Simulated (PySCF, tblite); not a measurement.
# C₆H₁₅BS₂: geometry, infrared bands and NMR shifts, part 2 of 2

tblite 0.8.0 and PySCF 2.14.0. Atoms count from 0. The steps go on from the part before.

### 4 Nuclear shieldings: PBE0/pcSseg-1

Job settings and geometry (Å):

```
{"job": {"kind": "nmr", "xc": "PBE0", "basis": "pcSseg-1"}, "charge": 0, "multiplicity": 1}
C     -2.584883    -1.347333    -0.259035
S     -1.356576    -1.299945    -1.587893
C     -0.816272     0.446476    -1.404213
B     -0.003633     0.800909    -0.064156
C     -0.236334     2.267942     0.522751
C      0.670445    -0.319178     0.801835
C      0.941445    -0.231724     2.284572
S      2.045439     0.410769    -0.222951
C      2.243410    -0.874334    -1.496969
H     -2.103106    -1.094158     0.681123
H     -2.984432    -2.355449    -0.224860
H     -3.377361    -0.637684    -0.483089
H     -1.727094     1.042578    -1.486838
H     -0.239053     0.643128    -2.309494
H     -1.183727     2.316135     1.059120
H      0.539301     2.579957     1.218556
H     -0.283873     3.017707    -0.264799
H      0.565724    -1.356059     0.485700
H      1.812535    -0.823566     2.564172
H      0.078660    -0.616211     2.826804
H      1.109254     0.796639     2.592714
H      2.756647    -1.722678    -1.054084
H      1.273467    -1.174054    -1.879860
H      2.848280    -0.450103    -2.291550
```

With the program's defaults for keys left out, this is: GIAO PBE0/pcSseg-1 NMR shielding, non-relativistic, gas phase.

The program printed:

```text
coarse grid: 20152 points
cycle   1  E = -1058.1077233957  dE =  7.622e-01  |g| = 5.027e-01  |ddm| = 4.362e+00
cycle   2  E = -1058.0852452911  dE =  2.248e-02  |g| = 5.838e-01  |ddm| = 1.192e+00
cycle   3  E = -1058.1765964280  dE = -9.135e-02  |g| = 8.750e-02  |ddm| = 7.256e-01
cycle   4  E = -1058.1785100664  dE = -1.914e-03  |g| = 3.316e-02  |ddm| = 1.508e-01
cycle   5  E = -1058.1787789040  dE = -2.688e-04  |g| = 7.124e-03  |ddm| = 3.583e-02
cycle   6  E = -1058.1787911363  dE = -1.223e-05  |g| = 2.379e-03  |ddm| = 1.064e-02
cycle   7  E = -1058.1787924001  dE = -1.264e-06  |g| = 5.264e-04  |ddm| = 3.235e-03
final grid: 182528 points
cycle   8  E = -1058.2364680912  dE = -6.271e-05  |g| = 1.238e-02  |ddm| = 5.042e-02
cycle   9  E = -1058.2364400016  dE =  2.809e-05  |g| = 1.612e-02  |ddm| = 2.553e-02
cycle  10  E = -1058.2365060478  dE = -6.605e-05  |g| = 1.606e-03  |ddm| = 1.664e-02
cycle  11  E = -1058.2365067628  dE = -7.151e-07  |g| = 2.924e-04  |ddm| = 2.280e-03
cycle  12  E = -1058.2365067828  dE = -1.999e-08  |g| = 1.079e-04  |ddm| = 4.054e-04
cycle  13  E = -1058.2365067857  dE = -2.868e-09  |g| = 2.974e-05  |ddm| = 1.584e-04
cycle  14  E = -1058.2365067859  dE = -2.233e-10  |g| = 5.658e-06  |ddm| = 4.034e-05
converged SCF energy = -1058.2365067859

GIAO shielding tensors (ppm)
atom      isotropic    diamagn.    paramagn.     s11        s22        s33       span
  0 C      167.258     252.097     -84.839    148.924    166.328    186.522     37.598
  1 S      563.740    1057.506    -493.766    450.732    503.838    736.648    285.916
  2 C      157.139     251.481     -94.341    144.820    146.577    180.021     35.200
  3 B       92.582     186.054     -93.472     62.509     94.474    120.762     58.253
  4 C      182.213     249.746     -67.533    172.178    184.273    190.187     18.009
  5 C      133.632     255.503    -121.871    102.931    124.079    173.887     70.957
  6 C      168.192     245.134     -76.942    152.036    165.494    187.047     35.011
  7 S      657.942    1058.898    -400.956    421.052    602.440    950.333    529.281
  8 C      167.694     251.938     -84.244    148.386    164.367    190.328     41.942
  9 H       29.820      33.049      -3.229     23.537     31.494     34.430     10.892
 10 H       30.023      29.485       0.538     24.888     26.142     39.038     14.150
 11 H       29.925      30.319      -0.394     25.051     26.951     37.773     12.722
 12 H       29.653      32.881      -3.228     22.960     30.204     35.796     12.836
 13 H       29.592      32.006      -2.413     24.852     28.501     35.424     10.573
 14 H       31.692      30.936       0.756     27.700     28.583     38.793     11.093
 15 H       31.825      31.466       0.359     26.454     30.971     38.048     11.594
 16 H       31.223      30.412       0.811     27.048     29.015     37.606     10.557
 17 H       28.711      34.541      -5.830     24.021     28.854     33.258      9.238
 18 H       29.896      29.132       0.764     24.629     27.962     37.098     12.469
 19 H       30.172      29.634       0.538     24.602     27.678     38.235     13.633
 20 H       30.440      30.604      -0.163     25.094     29.835     36.393     11.299
 21 H       29.688      30.092      -0.404     24.277     26.941     37.847     13.569
 22 H       29.152      31.891      -2.738     20.435     31.365     35.657     15.222
 23 H       30.297      29.656       0.640     24.858     26.292     39.740     14.882
```

Run time: 76 s. Hardware: 1 thread of Arm Neoverse V2, shared host; peak memory 1.1 GiB.

Shifts follow as δ = σ(reference) − σ, with reference shieldings (ppm) from runs at the same level and on the same kind of geometry: 1H TMS 31.72, 13C TMS 186.9, 11B BF3·OEt2 100.1, 33S CS2 504. The references are single molecules in the gas phase. Atoms listed in one row are averaged.

```csv
atoms,environment,σ (ppm),δ (ppm),δ scaled to CDCl3
C5,sp3 CH bonded to B and S,133.6,53.3,45.7
C2,sp3 CH2 bonded to B and S,157.1,29.8,22.7
C0,methyl carbon bonded to S,167.3,19.7,12.9
C8,methyl carbon bonded to S,167.7,19.2,12.4
C6,methyl carbon,168.2,18.7,16.4
C4,methyl carbon bonded to B,182.2,4.7,2.7
H17,hydrogen on an sp3 CH bonded to B and S,28.71,3.01,2.94
H13,hydrogen on an sp3 CH2 bonded to B and S,29.59,2.12,2.11
H12,hydrogen on an sp3 CH2 bonded to B and S,29.65,2.06,2.05
"H21, H22, H23",hydrogen on a methyl carbon bonded to S,29.71,2.00,2.00
"H9, H10, H11",hydrogen on a methyl carbon bonded to S,29.92,1.79,1.80
"H18, H19, H20",hydrogen on a methyl carbon,30.17,1.55,1.56
"H14, H15, H16",hydrogen on a methyl carbon bonded to B,31.58,0.14,0.23
S1,sulfide sulfur,564,-60,–
S7,,658,-154,–
B3,,92.6,7.5,–
```

The scaled column applies a straight-line fit of computed shieldings to shifts measured in CDCl3, with any fitted terms for Cl, Br or S neighbours (root-mean-square error 0.16 ppm for H, 1.9 ppm for C).

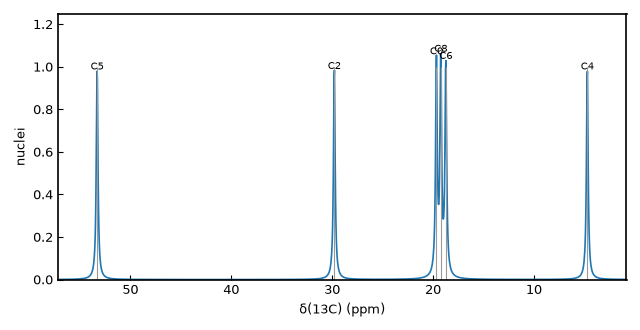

13C lines at the computed shifts, without couplings. Lines are broadened to a width of 0.19 ppm (Lorentzian).

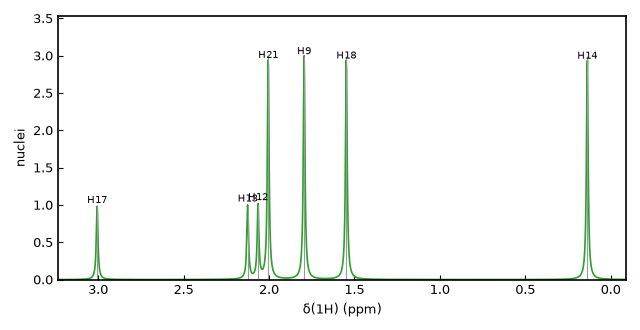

1H lines at the computed shifts, without couplings. Lines are broadened to a width of 0.01 ppm (Lorentzian).

Charges from the same density, by scheme (e):

| atoms | Mulliken | IAO | Hirshfeld | ESP fit |
| --- | --- | --- | --- | --- |
| C0 | -0.38 | -0.50 | -0.12 | -0.39 |
| S1 | -0.11 | 0.05 | -0.02 | -0.21 |
| C2 | -0.51 | -0.46 | -0.15 | -0.69 |
| B3 | 0.46 | 0.08 | 0.07 | 0.56 |
| C4 | -0.46 | -0.55 | -0.20 | -0.89 |
| C5 | -0.55 | -0.26 | -0.08 | 0.35 |
| C6 | -0.16 | -0.41 | -0.12 | -0.64 |
| S7 | -0.03 | 0.28 | 0.13 | -0.18 |
| C8 | -0.36 | -0.50 | -0.11 | -0.31 |

IAO charges:

C0 -0.50; S1 0.05; C2 -0.46; B3 0.08; C4 -0.55; C5 -0.26; C6 -0.41; S7 0.28; C8 -0.50; H9 0.15; H10 0.16; H11 0.15; H12 0.15; H13 0.16; H14 0.15; H15 0.13; H16 0.14; H17 0.15; H18 0.14; H19 0.15; H20 0.14; H21 0.17; H22 0.16; H23 0.17

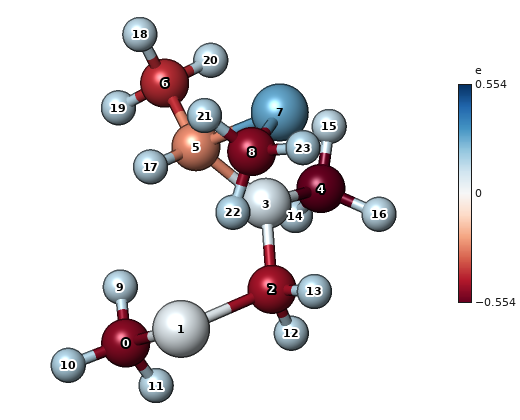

IAO charges, as colours on the atoms.

Mayer bond orders: C0–S1 1.00, S1–C2 1.01, C2–B3 0.91, B3–C4 1.09, B3–C5 0.83, C5–C6 1.06, C5–S7 0.89, S7–C8 0.99.

The fields below are evaluated on a grid from the run's orbitals.

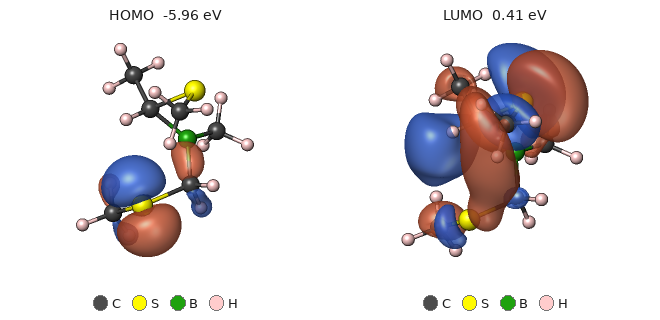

PBE0/pcSseg-1 orbitals near the gap, drawn at the value that encloses 70 % of each; the two colours are the two signs.

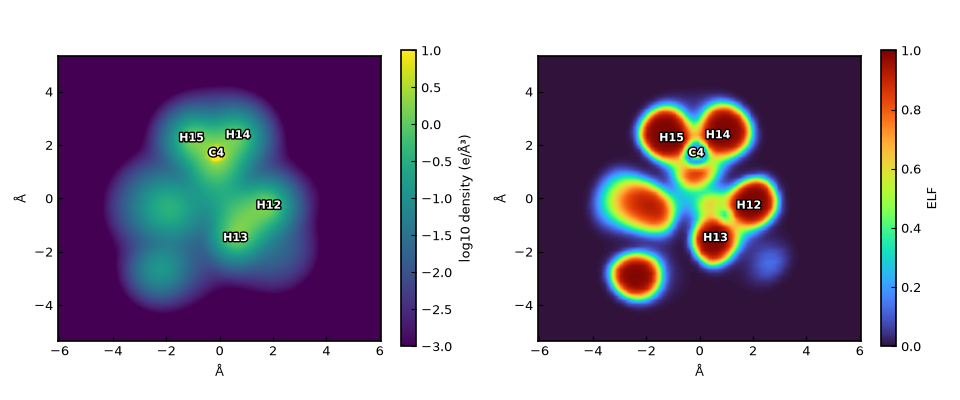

Density (left) and ELF (right) in a plane through or near 5 of the atoms.

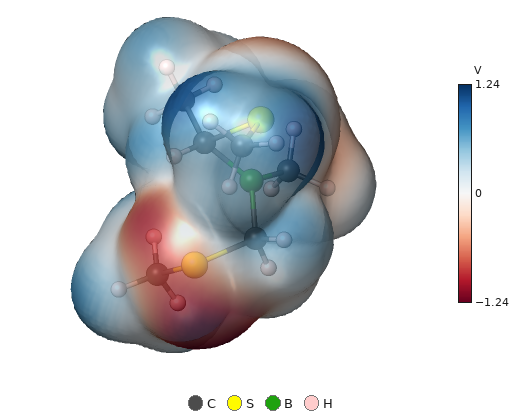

Electrostatic potential on the surface of density 0.002 e/bohr³; red is low, blue high. It runs from -1.24 V near S1 to 0.98 V near H23.

### 5 Summary of results

The summary covers parts 1 to 2.

```
                                                              quantity                                         value
                             strongest single infrared mode (GFN2-xTB)                           883 cm⁻¹, 80 km/mol
                                          zero-point energy (GFN2-xTB)                                124.7 kcal/mol
                                13C shifts against TMS (PBE0/pcSseg-1)         53.3, 29.8, 19.7, 19.2, 18.7, 4.7 ppm
1H shifts against TMS (PBE0/pcSseg-1, means over atoms taken as alike)  3.01, 2.12, 2.06, 2.00, 1.79, 1.55, 0.14 ppm
                                33S shifts against CS2 (PBE0/pcSseg-1)                                 -60, -154 ppm
                           11B shifts against BF3·OEt2 (PBE0/pcSseg-1)                                       7.5 ppm
                                 surface potential, least and greatest                            -1.24 V and 0.98 V
```

Over 237 steps the energy fell by 0.975 eV; of the close pairs, B3–S7 changed most, 2.843 to 2.092 Å. No mode is imaginary among the 66: a minimum at this level. The strongest single mode, at 883 cm⁻¹, is spread over several atoms, H14, C4, H16, B3 among them. GFN2-xTB is a fitted tight-binding method: band positions and strengths are rough. Its intensities can rank the bands wrongly. At PBE0/pcSseg-1: Shielding is most anisotropic at S7 (span 529 ppm, paramagnetic term -401 ppm).
